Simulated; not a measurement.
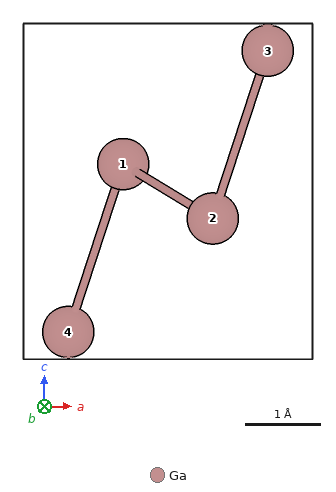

The structure as given in the input (ball-and-stick view of the cell of the calculation, along the b axis; atoms are numbered from 1 in the order of the input). An atom can appear more than once, as a periodic image. Near neighbours in the periodic cell (some may lie outside the picture): Ga has 7 Ga at 2.48 to 2.79 Å.

**Single-point calculation, with input and output: Ga**

- system: Ga (4 atoms in the cell)
- method: DFT r2SCAN, scalar-relativistic, plane waves, PAW, no spin polarisation

It belongs to a series of runs on one base structure; here: bands on a fine mesh, Fermi surface. Figures and captions count atoms from 1; the log counts them from 0 in places.

**Input file**
```yaml
crystal:
  lattice:
    - [2.2615000944, -3.8305001599, 0.0]
    - [2.2615000944, 3.8305001599, 0.0]
    - [0.0, 0.0, 4.5240001888]
  atoms:
    - { symbol: Ga, position: [0.3451, 0.6549, 0.581] }
    - { symbol: Ga, position: [0.6549, 0.3451, 0.419] }
    - { symbol: Ga, position: [0.8451, 0.1549, 0.919] }
    - { symbol: Ga, position: [0.1549, 0.8451, 0.081] }
basis:
  ecutwfc: 500
  ecutrho_ratio: 4
kpoints:
  mp_grid: { grid: [10, 10, 8] }
hamiltonian:
  xc: r2scan
scf:
  occupations: { method: gaussian, width: 0.05 }
output:
  forces: true
  stress: true
  eigenvalues: true
  eigenstates:
    nscf_kmesh: { grid: [12, 12, 10] }
    de_dk: true
    e_range: [-2.5, 2.5]
  write_density: true
  write_potential: true
  elf: true
  volumetric_format: npy
```

Run on 4 threads of Intel Xeon @ 2.90GHz (Ice Lake), 32 GiB of memory available, shared host.

Launched with:
```bash
dft run input.yaml --threads 4 --pin off --max-ram 9216MiB --backend cpu --events-out ev --progress --plain --runs-dir out
```

**The program's output**
```
Engine: dft, x86_64-unknown-linux-gnu
Pseudopotentials: kind: paw
Pseudopotential: Ga, paw, valence charge 13, recommended cutoff 500 eV (meta_gga), Ga.paw
Functional definition: r2SCAN
  parameter k0 = 0.174
  parameter k1 = 0.065
  parameter a1 = 4.9479
  exchange = r2scan_x(k0 = k0, k1 = k1, a1 = a1)
  correlation = r2scan_c
Crystal: 4 atoms, lattice volume = 78.380 Å³
Basis set: ecut = 500 eV, 1997 PW (Γ), exchange–correlation on 144×144×144 points (64 copies of the dense FFT grid, shifted against one another)
Bands: 32, of which v1, the nominal top of the filled ones, is band 26 counted from 1 (25 counted from 0)
Symmetry: 8 space group operations
Space group: Cmce (ITA 64), of the structure as read, at distance tolerance 4.3e-5 Å
k-points: 155 of 800
Non-local potential: Ga, projectors of the file, l = 0: 2, l = 1: 2, l = 2: 3, l = 3: 1
PAW form: soft (Blöchl's): semilocal exchange-correlation on the pseudo side does not see the compensation charge
PAW frozen core: Ga, regenerated for the run's functional (the file was generated under x = pbe(κ = 0.804, μ = 0.2195149727645171), c = pbe(β = 0.06672455060314922))
PAW one-centre angular grid: Ga, 590 points (default); XC on 160 Gauss nodes
Initial density: superposition of atomic densities (neutral atoms: chi_scale 0, normalization atom), corrected by the library's trained network
Initial wavefunctions: pseudopotential atomic-orbital guess
Functional: x = r2scan, c = r2scan; τ floored in thin density (d = 2e-4 eV/Å³)
SCF iter   1: F=—  HF=-15161.032901 eV  |F-HF|=—  |Δ(HF+E_count)|=         —  Δρ=1.12e-2  dr2=4.16e-2  dr2_τ=4.50e-3  ethr=1.77e-3  ⟨swp⟩=5.9  Hψ=19879  notcnv=0  defer=3
preconditioner: auto → Kerker (q_TF=auto, 2.548 Å⁻¹)  [metal: Δε(μ)=0.037 eV  Ē_g=16.993 eV  σ=0.050 eV  W_gap=0.39  n_scr=20 (ndim 8)  ℏωp=30.2 eV  f_vac=0.005  D(μ)=0.86/eV (n_scr^D=2)]
SCF iter   2: F=—  HF=-15161.054083 eV  |F-HF|=—  |Δ(HF+E_count)|=   2.12e-2  Δρ=3.13e-3  dr2=4.89e-3  dr2_τ=1.19e-4  ethr=8.00e-5  ⟨swp⟩=2.0  Hψ=10941  notcnv=0  defer=219
SCF iter   3: F=—  HF=-15161.053459 eV  |F-HF|=—  |Δ(HF+E_count)|=   6.24e-4  Δρ=2.63e-3  dr2=3.31e-3  dr2_τ=1.10e-5  ethr=9.40e-6  ⟨swp⟩=2.0  Hψ=7841  notcnv=0  defer=219
SCF iter   4: F=—  HF=-15161.053084 eV  |F-HF|=—  |Δ(HF+E_count)|=   3.75e-4  Δρ=9.57e-4  dr2=5.64e-4  dr2_τ=2.01e-6  ethr=6.37e-6  ⟨swp⟩=2.1  Hψ=6049  notcnv=0  defer=219
SCF iter   5: F=—  HF=-15161.053065 eV  |F-HF|=—  |Δ(HF+E_count)|=   1.95e-5  Δρ=2.67e-4  dr2=4.73e-5  dr2_τ=1.17e-7  ethr=1.09e-6  ⟨swp⟩=2.5  Hψ=7156  notcnv=0  defer=219
SCF iter   6: F=—  HF=-15161.053065 eV  |F-HF|=—  |Δ(HF+E_count)|=   4.57e-7  Δρ=3.16e-5  dr2=1.16e-6  dr2_τ=6.62e-9  ethr=9.10e-8  ⟨swp⟩=2.4  Hψ=6778  notcnv=0  defer=219
SCF iter   7: F=—  HF=-15161.053063 eV  |F-HF|=—  |Δ(HF+E_count)|=   2.26e-6  Δρ=5.37e-6  dr2=4.06e-8  dr2_τ=1.79e-10  ethr=2.23e-9  ⟨swp⟩=3.0  Hψ=8772  notcnv=0  defer=219
SCF iter   8: F=—  HF=-15161.053063 eV  |F-HF|=—  |Δ(HF+E_count)|=   4.67e-9  Δρ=1.68e-6  dr2=2.52e-9  dr2_τ=1.94e-11  ethr=7.81e-11  ⟨swp⟩=2.0  Hψ=8780  notcnv=0  defer=219
SCF iter   9: F=—  HF=-15161.053063 eV  |F-HF|=—  |Δ(HF+E_count)|=   1.96e-9  Δρ=4.36e-7  dr2=2.17e-10  dr2_τ=1.17e-12  ethr=4.84e-12  ⟨swp⟩=2.0  Hψ=5680  notcnv=0  defer=219
SCF iter  10: F=-15161.053063 eV  HF=-15161.053063 eV  |F-HF|=1.09e-11  |Δ(HF+E_count)|=  1.82e-10  Δρ=1.10e-7  dr2=9.56e-12  dr2_τ=1.50e-13  ethr=1.00e-12  ⟨swp⟩=8.7  Hψ=26954  notcnv=0
SCF 1 converged in 10 iterations: F = -15161.053063 eV  dr2 = 9.56e-12
  greatest PAW one-centre occupation: 0.993 electrons in one spin orbital (limit 2), on the Ga atom at site 3 (counted from 0), in its partial waves of l = 2
```

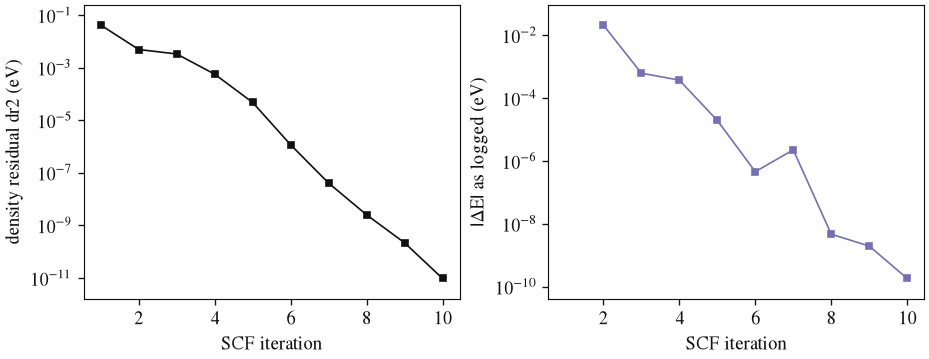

Convergence of the self-consistent field: density residual dr2 and size of the energy change against the SCF iteration. The residual falls at every step.

```
NSCF: frozen V_eff on 258 k-points
SCF converged after 10 iterations
Free energy (F): -15161.053063 eV
Harris-Foulkes:  -15161.053063 eV  (|F-HF|=1.09e-11)
Internal energy: -15161.051970 eV  (E = F + TS)
E sigma→0 (E₀):  -15161.052517 eV
Entropy (-TS):   -0.001093 eV (-0.273 meV/atom)
Fermi energy:    8.900132 eV
--- Per-component energies (eV) ---
  E_band       = -208.781766
  E_kinetic    = 458.870555
  E_local      = -7602.198971  (includes V_loc(G=0)·N_el)
  E_nonlocal   = 1699.005943
  E_hartree    = 3571.878940
  E_xc         = -249.870901
  E_vxc        = -239.105490  (∫ρ·V_xc dr)
  E_paw        = -8005.273591  (= ΣΔE_a)
  E_vpaw       = -1682.160229  (= ΣTr[D̂ρ^β])
  E_aug_tail   = -0.000161  (compensation charges beyond the density's cutoff)
  E_vtau       = 13.048783  (kinetic-family band-sum trace: ∫τ·v_τ [+ j·A + Jᵃ·Aᵃ] dr)
  E_ewald      = -5030.851506
  E_core_change = -2.612279  (= ΣΔE_core)
  E_smearing   = -0.001093  (= −TS)
  E_closure    = -0.000000  (closes the sum)
  Σ components = -15161.053063   (vs F -15161.053063, Δ=0.00e0)
--- Forces (eV/Å), atoms counted from 1 ---
  atom   1  Ga     0.00000000     0.13952943     0.05410785
  atom   2  Ga    -0.00000000    -0.13952943    -0.05410785
  atom   3  Ga     0.00000000     0.13952943    -0.05410785
  atom   4  Ga    -0.00000000    -0.13952943     0.05410785
  max |Σ_I F_I| component: 4.16e-17 eV/Å
--- Stress (GPa, compression-positive) ---
       -1.376162       0.000000       0.000000
        0.000000      -1.059243       0.000000
        0.000000       0.000000      -1.148677
  P = ⅓ Tr σ = -1.1947 GPa (-11.947 kbar)
--- Band table (eV; the first three rows and the last of 155) ---
  k-point 0: bands = ["-6.7224", "-6.7205", "-6.6903", "-6.6693", "-6.6399", "-6.6192", "-6.5588", "-6.5027", "-6.4812", "-6.4593", "-6.4490", "-6.4422", "-6.4359", "-6.3980", "-6.3741", "-6.3181", "-6.2625", "-6.2464", "-6.2331", "-6.1351", "-2.6253", "4.5103", "5.0493", "7.0833", "7.2277", "8.0364", "9.8757", "10.0489", "10.0757", "14.3347", "14.5682", "15.9770"]
  k-point 1: bands = ["-6.7285", "-6.7143", "-6.6810", "-6.6753", "-6.6398", "-6.6147", "-6.5604", "-6.5322", "-6.4802", "-6.4678", "-6.4526", "-6.4235", "-6.4188", "-6.3906", "-6.3885", "-6.3050", "-6.2623", "-6.2462", "-6.2341", "-6.1406", "-2.5036", "3.1512", "6.4126", "7.2071", "7.3374", "8.1168", "9.7503", "10.0735", "10.4396", "13.4306", "13.8415", "15.0257"]
  k-point 2: bands = ["-6.7307", "-6.6910", "-6.6864", "-6.6805", "-6.6385", "-6.6158", "-6.5665", "-6.5401", "-6.5083", "-6.5062", "-6.4230", "-6.4216", "-6.4045", "-6.3911", "-6.3629", "-6.2825", "-6.2612", "-6.2472", "-6.2374", "-6.1574", "-2.1384", "1.6831", "7.5718", "7.6660", "7.7859", "8.3373", "9.7564", "10.0341", "10.7527", "12.7962", "12.8810", "13.5714"]
  k-point 154: bands = ["-6.7446", "-6.7446", "-6.6725", "-6.6725", "-6.6494", "-6.6494", "-6.5941", "-6.5941", "-6.4771", "-6.4771", "-6.4002", "-6.4002", "-6.3525", "-6.3525", "-6.3362", "-6.3362", "-6.2477", "-6.2477", "-6.1965", "-6.1965", "1.0402", "1.0402", "3.3179", "3.3179", "7.5725", "7.5725", "8.0406", "8.0406", "15.9939", "15.9939", "17.2884", "17.2884"]
--- Fermi surface from the table of eigenstates, both spin states counted (twice the sheets' area in a run without spin) ---
  How far the three rows differ hints at the mesh's error and does not bound it.
  reading                E - E_F (eV)   area (Å⁻²)  resistivity times mean free path along x, y, z (Ω·m²), under one mean free path over the surface
  by tetrahedra               -0.0307       10.788  1.7994e-15  5.9444e-15  2.9882e-15
  by the states' slopes  not read: the table lacks a row of a band that the level cuts (widen output.eigenstates.e_range, raise output.eigenstates.top_band)
  on every second point       -0.0591        4.884  4.4505e-15  1.1888e-14  5.8668e-15
```

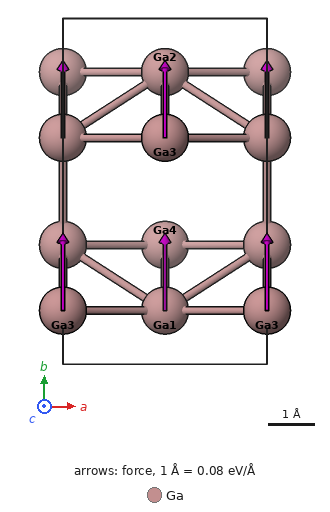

Forces on the atoms as pink arrows (ball-and-stick view of the cell 2 times as large as that of the calculation, set on its symmetry axes, along the c axis; atoms are numbered from 1 in the order of the input). The largest act on all 4 Ga atoms (0.15 eV/Å). The geometry is not a stationary point of this energy.

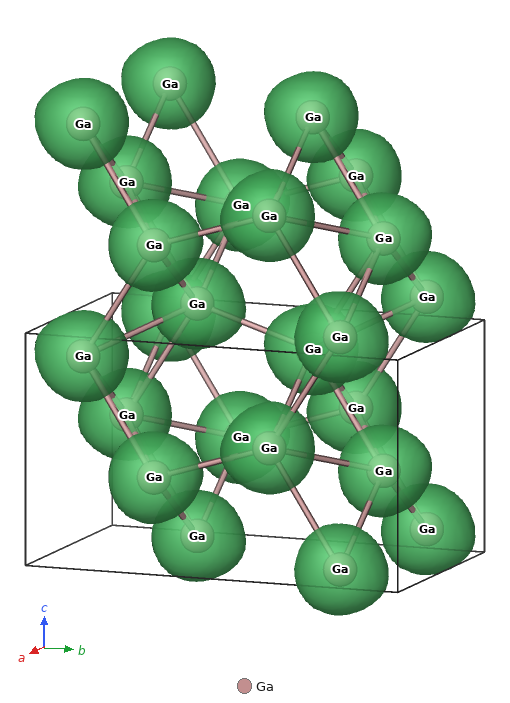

Isosurface of the valence electron density at 0.5 e/Å³ (green), seen slightly off an axis. Sticks mark near contacts. The outline is the cell set on symmetry axes. At this value the density breaks into separate islands; it holds about 75 % of the electrons treated as valence (semicore included). It is pinched off along the Ga–Ga (2.48 Å), Ga–Ga (2.69 Å) and Ga–Ga (2.79 Å) contacts. On the grid the lowest density along these lines, outside the cores, is 0.41 e/Å³ (Ga–Ga, 2.48 Å), 0.27 e/Å³ (Ga–Ga, 2.69 Å) and 0.23 e/Å³ (Ga–Ga, 2.79 Å). In a PAW calculation such maps are meaningful between the atoms, not at the nuclei.

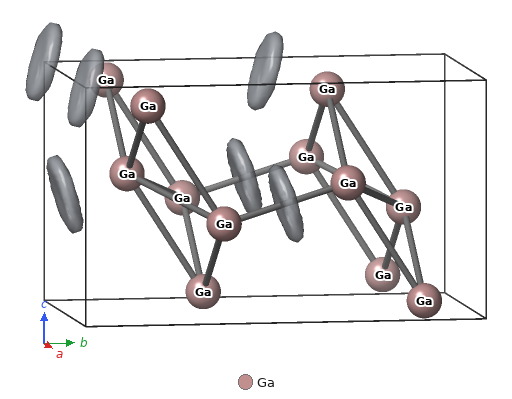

Isosurface of the ELF at 0.6 (grey), seen slightly off an axis. Only the valence region is drawn (cores and ρ < 0.01 e/Å³ removed). Sticks mark near contacts. The outline is the cell set on symmetry axes. The ELF exceeds this value in four regions between bonded Ga–Ga atoms (shared pairs), counted in one cell of 8 atoms. Along the contacts the grid gives the following. Ga–Ga (2.48 Å): the ELF peaks at about 0.70 between the atoms.

**Summary**

| quantity | value |
| --- | --- |
| outcome | converged |
| space group (tolerance 0.01 Å) | Cmce (64) |
| electrons treated | 52 |
| free energy | −15161.0531 eV |
| Fermi energy | 8.900 eV |
| gap on the k-point mesh | none (metallic) |
| pressure | −1.19 GPa |
| largest force (length of the vector) | 0.150 eV/Å |
| wall time | 18 s (CPU time 69 s) |
| peak memory | 1 GiB |
